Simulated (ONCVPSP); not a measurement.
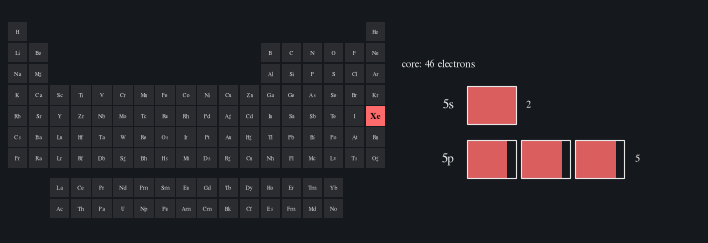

Fig. 1: Left, the place of xenon in the periodic table; right, the valence shells of the reference configuration: a box for each of the 2l + 1 orbitals, shaded by the share of the shell that is filled, with the electron count at the right.

**Run report: Xe, pseudopotential generation**

- system: xenon (Xe, Z = 54), core [Kr] 4d10, reference valence 5s2 5p5 (an ion of charge +1), valence charge 8.
- method: ONCV potential, LDA (Perdew-Wang 92), scalar-relativistic, made with ONCVPSP 4.0.1

## What the run reported

```tsv
quantity	value
outcome	ended with an error
hardware	1 CPU thread, shared host
```

## What went wrong

The generator stopped with the message “ERROR pspot: first pseudo wave function has node, program will stop”. In words: the optimised pseudo-wave of the first projector has a node, so the radial equation cannot be inverted for a potential. It was at work on the s channel when it stopped.

## Input file
```
# ATOM AND REFERENCE CONFIGURATION
# atsym  z   nc   nv     iexc    psfile
  Xe 54.00    9    2  -001012      upf
#
#   n    l    f
    1    0    2.00
    2    0    2.00
    2    1    6.00
    3    0    2.00
    3    1    6.00
    3    2   10.00
    4    0    2.00
    4    1    6.00
    4    2   10.00
    5    0    2.00
    5    1    5.00
#
# PSEUDOPOTENTIAL AND OPTIMIZATION
# lmax
    2
#
#   l,   rc,      ep,       ncon, nbas, qcut
    0    1.70    0.00    4    7    4.80
    1    2.05    0.00    3    8    3.90
    2    1.55    0.35    4    8    7.00
#
# LOCAL POTENTIAL
# lloc, lpopt,  rc(5),   dvloc0
    4    5    1.50    0.00
#
# VANDERBILT-KLEINMAN-BYLANDER PROJECTORs
# l, nproj, debl
    0    1    1.80
    1    2    1.00
    2    2    3.50
#
# MODEL CORE CHARGE
# icmod, fcfact, rcfact
    0    0.00    0.00
#
# LOG DERIVATIVE ANALYSIS
# epsh1, epsh2, depsh
   -3.00    5.00    0.02
#
# OUTPUT GRID
# rlmax, drl
    6.00    0.01
#
# TEST CONFIGURATIONS
# ncnf
    4
# nvcnf
#   n    l    f
    2
    5    0    2.00
    5    1    6.00
#
    2
    5    0    2.00
    5    1    4.00
#
    2
    5    0    2.00
    5    1    3.00
#
    2
    5    0    1.00
    5    1    6.00
#
```

Launched with:
```bash
oncvpsp.x < Xe.dat > Xe.out
```

## The program's output (extracts)
```
ONCVPSP  (Optimized Norm-Conservinng Vanderbilt PSeudopotential)
scalar-relativistic version 4.0.1

#   n    l    f        energy (Ha)
    1    0    2.00    -1.2621937E+03
    2    0    2.00    -1.9678889E+02
    2    1    6.00    -1.7671117E+02
    3    0    2.00    -4.0530198E+01
    3    1    6.00    -3.4045179E+01
    3    2   10.00    -2.4401430E+01
    4    0    2.00    -7.6094644E+00
    4    1    6.00    -5.5524970E+00
    4    2   10.00    -2.5536637E+00
    5    0    2.00    -1.0779767E+00
    5    1    5.00    -6.3132824E-01

Reference configufation results
  iterations    22
  all-electron total energy (Ha)   -7.44089543D+03

Begin loop to  construct optimized pseudo wave functions
and semi-local pseudopoentials for all angular momenta

Calculating optimized projector #   1

 for l=   0

    Fraction of norm inside rc  0.460577
    Optimizing pswf for qcut=   4.80 a_B^-1,  ecut=  11.54 Ha
    Residual kinetic energy error=  2.25D-04 Ha
 ERROR pspot:  first pseudo wave function has node,          program will stop
 ERROR pspot: try changing psp parameters for this l
```

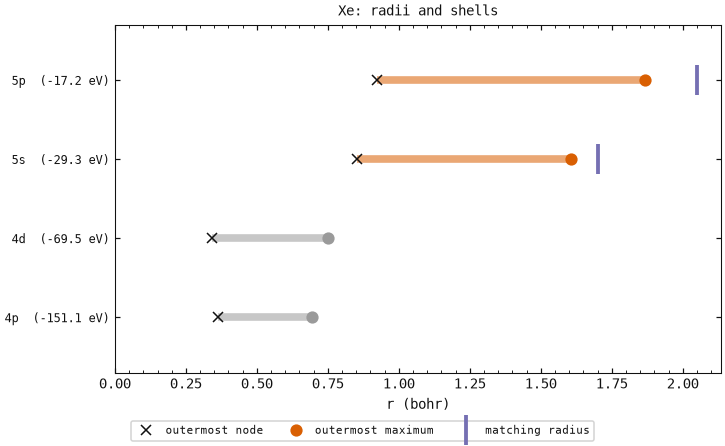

Fig. 2: Outer shells of the all-electron reference atom: each bar runs from the outermost node (or the nucleus) to the outermost maximum of u(r); the tick is the radius chosen for the pseudo-wave. Shells without a tick have no pseudo-wave of their own. Levels, nodes and maxima are from ld1.x, scalar-relativistic.

- Radii against the shells: 5s: 1.70 bohr, outside the maximum; 5p: 2.05 bohr, outside the maximum.

Run time: the ONCVPSP run behind this lasted 0.14 s of wall time on one thread (processor not recorded).
